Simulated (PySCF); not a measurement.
# C5H3NS2: NMR shifts at several levels of theory

How much do the NMR shifts of C5H3NS2 (`N#CSc1ccsc1`) depend on the level of theory, and what does each level cost?

Computed with PySCF 2.14.0, with density-fitted response routines of our own, on a single molecule in the gas phase. Atoms count from 0, in the outputs and in this text.

### Step 1. The molecule as given

11 atoms, charge 0, multiplicity 1; geometry from: GFN2-xTB.

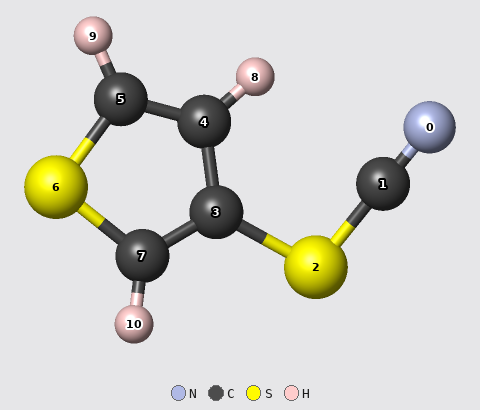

As it starts; nitrogen light blue, carbon dark grey, sulfur yellow, hydrogen pink, atoms numbered; sticks join atoms by distance.

### Step 2. Relaxing the molecule at PBE0-D3(BJ)/def2-SVP

Job settings and geometry (Å):

```
{"job": {"xc": "PBE0", "basis": "def2-SVP", "d3": "d3bj", "grid": 1, "kind": "geom"}, "charge": 0, "multiplicity": 1}
N      3.099722     1.412588    -0.234020
C      2.589352     0.386388    -0.251498
S      1.857030    -1.123736    -0.283014
C      0.177804    -0.603962    -0.011504
C     -0.327318     0.696140    -0.262954
C     -1.651477     0.778476     0.013283
S     -2.302695    -0.712786     0.567924
C     -0.768914    -1.471183     0.439755
H      0.273143     1.511852    -0.621564
H     -2.290897     1.633148    -0.078864
H     -0.650326    -2.504255     0.696493
```

The program printed:

```text
step   0  E = -1042.43896629  max force = 0.036211
step   1  E = -1042.44101349  max force = 0.001719
step   2  E = -1042.44109495  max force = 0.001437
step   3  E = -1042.44119825  max force = 0.002191
step   4  E = -1042.44135754  max force = 0.004203
step   5  E = -1042.44144575  max force = 0.002275
step   6  E = -1042.44152066  max force = 0.002669
step   7  E = -1042.44162771  max force = 0.001825
step   8  E = -1042.44149942  max force = 0.006369
step   9  E = -1042.44179946  max force = 0.002229
step  10  E = -1042.44182507  max force = 0.001266
step  11  E = -1042.44186368  max force = 0.000378
step  12  E = -1042.44184158  max force = 0.001553
step  13  E = -1042.44190360  max force = 0.000370
step  14  E = -1042.44190355  max force = 0.000231
optimisation converged
```

Run time: 2.9 min. Hardware: 1 thread, shared host.

Relaxation path: (the energy doesn't fall at every step)

| step | energy from step 0 (eV) | largest force component (eV/Å) |
| --- | --- | --- |
| 0 | 0.0000 | 1.8620 |
| 1 | -0.0557 | 0.0884 |
| 2 | -0.0579 | 0.0739 |
| 3 | -0.0607 | 0.1127 |
| 4 | -0.0651 | 0.2161 |
| 5 | -0.0675 | 0.1170 |
| 6 | -0.0695 | 0.1372 |
| 7 | -0.0724 | 0.0938 |
| 8 | -0.0689 | 0.3275 |
| 9 | -0.0771 | 0.1146 |
| 10 | -0.0778 | 0.0651 |
| 11 | -0.0788 | 0.0194 |
| 12 | -0.0782 | 0.0799 |
| 13 | -0.0799 | 0.0190 |
| 14 | -0.0799 | 0.0119 |

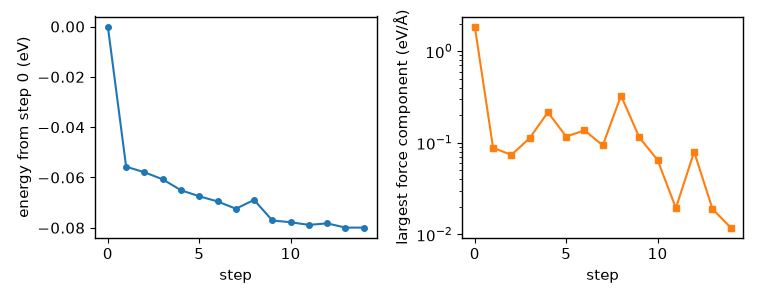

Energy and largest force along the relaxation.

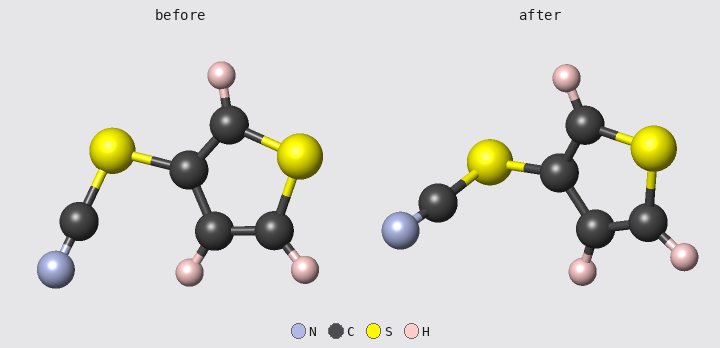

Before and after, at one scale.

Close pairs (by a distance rule), those that changed most:

| bond | before (Å) | after (Å) | change (Å) |
| --- | --- | --- | --- |
| C5–H9 | 1.071 | 1.089 | +0.018 |
| C7–H10 | 1.071 | 1.089 | +0.018 |
| C1–S2 | 1.679 | 1.696 | +0.017 |
| N0–C1 | 1.146 | 1.162 | +0.016 |
| C4–H8 | 1.074 | 1.090 | +0.016 |
| C3–C7 | 1.361 | 1.373 | +0.013 |
| C4–C5 | 1.355 | 1.367 | +0.012 |
| C3–C4 | 1.417 | 1.426 | +0.009 |

The next job starts from the end point, and lists it.

| at the end point | value |
| --- | --- |
| point group (found at 0.08 Å tolerance) | C1 |
| rotational constants (GHz, main isotopes) | 3.660, 0.827, 0.792 |
| dipole moment (D) | 4.13 |

### Step 3. Shielding tensors: PBE0/pcSseg-1

Job settings and geometry (Å):

```
{"job": {"kind": "nmr", "xc": "PBE0", "basis": "pcSseg-1", "pop": false}, "charge": 0, "multiplicity": 1}
N      3.481733     0.846287     0.470192
C      2.752140     0.173653    -0.134916
S      1.755040    -0.826957    -1.073162
C      0.168179    -0.427071    -0.387381
C     -0.558712     0.766253    -0.673377
C     -1.780299     0.768122    -0.059602
S     -2.048617    -0.670138     0.843554
C     -0.516011    -1.300521     0.422093
H     -0.181149     1.573982    -1.300519
H     -2.546616     1.541640    -0.092686
H     -0.180045    -2.269282     0.788629
```

With the program's defaults for keys left out, this is: GIAO PBE0/pcSseg-1 NMR shielding, non-relativistic, gas phase.

The program printed:

```text
coarse grid: 11600 points
cycle   1  E = -1042.6841954419  dE =  1.474e+00  |g| = 4.770e-01  |ddm| = 3.673e+00
cycle   2  E = -1042.4756368454  dE =  2.086e-01  |g| = 1.067e+00  |ddm| = 1.155e+00
cycle   3  E = -1042.7391053954  dE = -2.635e-01  |g| = 1.087e-01  |ddm| = 7.935e-01
cycle   4  E = -1042.7409376254  dE = -1.832e-03  |g| = 6.336e-02  |ddm| = 1.470e-01
cycle   5  E = -1042.7419267241  dE = -9.891e-04  |g| = 1.720e-02  |ddm| = 8.655e-02
cycle   6  E = -1042.7419998051  dE = -7.308e-05  |g| = 5.310e-03  |ddm| = 2.350e-02
cycle   7  E = -1042.7420070188  dE = -7.214e-06  |g| = 7.725e-04  |ddm| = 5.635e-03
final grid: 106640 points
cycle   8  E = -1042.7940273495  dE = -1.328e-05  |g| = 9.606e-03  |ddm| = 3.008e-02
cycle   9  E = -1042.7939977052  dE =  2.964e-05  |g| = 1.423e-02  |ddm| = 2.426e-02
cycle  10  E = -1042.7940495431  dE = -5.184e-05  |g| = 1.982e-03  |ddm| = 1.634e-02
cycle  11  E = -1042.7940504288  dE = -8.857e-07  |g| = 4.362e-04  |ddm| = 1.698e-03
cycle  12  E = -1042.7940504599  dE = -3.113e-08  |g| = 2.263e-04  |ddm| = 5.266e-04
cycle  13  E = -1042.7940504721  dE = -1.217e-08  |g| = 5.026e-05  |ddm| = 2.269e-04
cycle  14  E = -1042.7940504726  dE = -5.571e-10  |g| = 1.590e-05  |ddm| = 5.104e-05
converged SCF energy = -1042.7940504726

GIAO shielding tensors (ppm)
atom      isotropic    diamagn.    paramagn.     s11        s22        s33       span
  0 N      -70.334     336.675    -407.009   -263.622   -209.074    261.693    525.314
  1 C       69.104     263.113    -194.009    -46.945    -38.055    292.312    339.257
  2 S      522.831    1052.628    -529.797    391.462    432.610    744.422    352.959
  3 C       59.129     260.408    -201.278    -18.144     67.545    127.987    146.130
  4 C       46.570     250.239    -203.669    -36.815     37.436    139.088    175.902
  5 C       48.639     260.653    -212.014    -42.053     43.444    144.526    186.580
  6 S      252.594    1055.941    -803.347    125.718    232.875    399.188    273.470
  7 C       42.493     256.303    -213.810    -49.544     40.732    136.291    185.835
  8 H       23.825      30.941      -7.115     20.127     24.551     26.799      6.672
  9 H       23.910      30.045      -6.135     20.819     24.420     26.491      5.673
 10 H       23.658      30.499      -6.840     20.307     24.530     26.138      5.832
```

Wall time 33 s (1 thread, shared host).

Shifts follow as δ = σ(reference) − σ, with reference shieldings (ppm) from runs at the same level and on the same kind of geometry: 1H TMS 31.27, 13C TMS 184.4, 15N NH3 265.7, 33S CS2 496. The references are single molecules in the gas phase, so shifts against H2O, NH3, PH3, H3PO4 or CFCl3 are not on the usual liquid scales and can be off by tens of ppm.

| atoms | environment | σ (ppm) | δ (ppm) | δ scaled to CDCl3 |
| --- | --- | --- | --- | --- |
| C7 | aromatic CH next to the ring sulfur | 42.5 | 141.9 | 133.7 |
| C4 | aromatic CH | 46.6 | 137.8 | 133.3 |
| C5 | aromatic CH next to the ring sulfur | 48.6 | 135.8 | 127.8 |
| C3 | aromatic carbon bearing sulfur | 59.1 | 125.3 | 117.6 |
| C1 | nitrile carbon | 69.1 | 115.3 | 107.9 |
| H10 | hydrogen on an aromatic CH next to the ring sulfur | 23.66 | 7.61 | 7.43 |
| H8 | hydrogen on an aromatic CH | 23.83 | 7.44 | 7.27 |
| H9 | hydrogen on an aromatic CH next to the ring sulfur | 23.91 | 7.36 | 7.19 |
| N0 | nitrile nitrogen | -70.3 | 336.0 | – |
| S6 | aromatic ring sulfur | 253 | 243 | – |
| S2 | sulfide sulfur | 523 | -27 | – |

The scaled column applies a straight-line fit of computed shieldings to shifts measured in CDCl3, with any fitted terms for Cl, Br or S neighbours (root-mean-square error 0.21 ppm for H, 2.0 ppm for C).

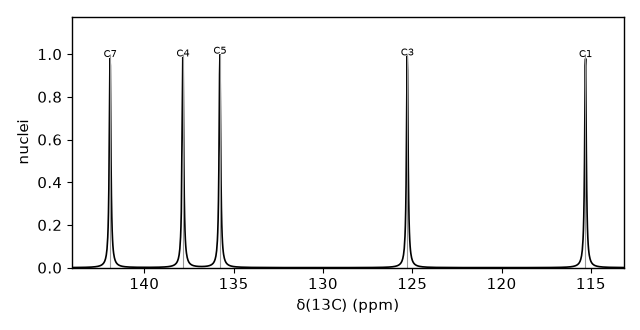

13C lines at the computed shifts, without couplings. Lines are broadened to a width of 0.11 ppm (Lorentzian).

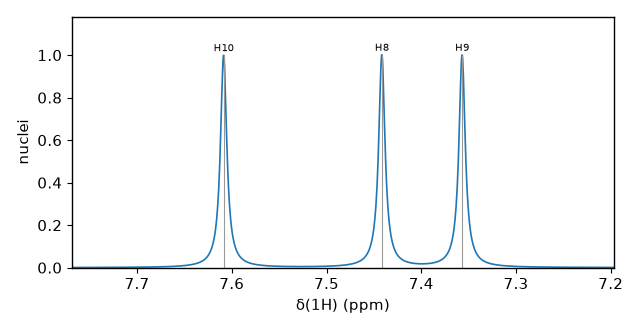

1H lines at the computed shifts, without couplings. Lines are broadened to a width of 0.01 ppm (Lorentzian).

### Step 4. NMR shieldings: HF/pcSseg-1

Settings changed since step 3:

```diff
@@ -1,2 +1,2 @@
-{"job": {"kind": "nmr", "xc": "PBE0", "basis": "pcSseg-1", "pop": false}, "charge": 0, "multiplicity": 1}
+{"job": {"kind": "nmr", "xc": "HF", "basis": "pcSseg-1", "pop": false}, "charge": 0, "multiplicity": 1}
 N      3.481733     0.846287     0.470192
```

With the program's defaults for keys left out, this is: GIAO HF/pcSseg-1 NMR shielding, non-relativistic, gas phase.

The program printed:

```text
final grid: 106640 points
cycle   1  E = -1040.2912450160  dE =  2.245e+00  |g| = 6.712e-01  |ddm| = 3.529e+00
cycle   2  E = -1040.3800877540  dE = -8.884e-02  |g| = 5.457e-01  |ddm| = 1.020e+00
cycle   3  E = -1040.4448982523  dE = -6.481e-02  |g| = 1.063e-01  |ddm| = 4.681e-01
cycle   4  E = -1040.4494972369  dE = -4.599e-03  |g| = 4.075e-02  |ddm| = 2.043e-01
cycle   5  E = -1040.4501140977  dE = -6.169e-04  |g| = 1.114e-02  |ddm| = 6.680e-02
cycle   6  E = -1040.4501928708  dE = -7.877e-05  |g| = 4.890e-03  |ddm| = 2.511e-02
cycle   7  E = -1040.4502100694  dE = -1.720e-05  |g| = 1.675e-03  |ddm| = 1.208e-02
cycle   8  E = -1040.4502129369  dE = -2.867e-06  |g| = 8.860e-04  |ddm| = 4.599e-03
cycle   9  E = -1040.4502136750  dE = -7.380e-07  |g| = 4.096e-04  |ddm| = 2.270e-03
cycle  10  E = -1040.4502138867  dE = -2.118e-07  |g| = 1.645e-04  |ddm| = 1.155e-03
cycle  11  E = -1040.4502139252  dE = -3.846e-08  |g| = 6.967e-05  |ddm| = 4.781e-04
cycle  12  E = -1040.4502139310  dE = -5.839e-09  |g| = 3.132e-05  |ddm| = 1.763e-04
cycle  13  E = -1040.4502139325  dE = -1.502e-09  |g| = 1.464e-05  |ddm| = 1.154e-04
cycle  14  E = -1040.4502139327  dE = -1.728e-10  |g| = 7.031e-06  |ddm| = 3.844e-05
converged SCF energy = -1040.4502139327

GIAO shielding tensors (ppm)
atom      isotropic    diamagn.    paramagn.     s11        s22        s33       span
  0 N      -79.730     334.734    -414.464   -280.438   -215.968    257.217    537.654
  1 C       67.903     263.614    -195.711    -56.369    -46.924    307.002    363.370
  2 S      575.333    1050.135    -474.802    437.992    486.609    801.398    363.407
  3 C       64.867     259.433    -194.565    -28.643     75.504    147.741    176.384
  4 C       52.552     251.282    -198.731    -45.218     51.802    151.072    196.290
  5 C       50.974     260.503    -209.529    -54.257     50.254    156.926    211.183
  6 S      321.006    1054.600    -733.594    171.854    335.062    456.102    284.248
  7 C       39.432     256.498    -217.066    -68.547     38.868    147.977    216.525
  8 H       24.186      30.574      -6.388     19.881     25.173     27.503      7.622
  9 H       24.216      30.055      -5.840     20.773     24.709     27.165      6.392
 10 H       23.689      30.279      -6.590     20.064     24.704     26.300      6.236
```

It took 16 s on 1 thread, shared host.

Key values: δ C7 151.4, C5 139.9, C4 138.3, C3 126.0, H10 8.00, H8 7.50 ppm.

(Part 1 of 2 ends here.)
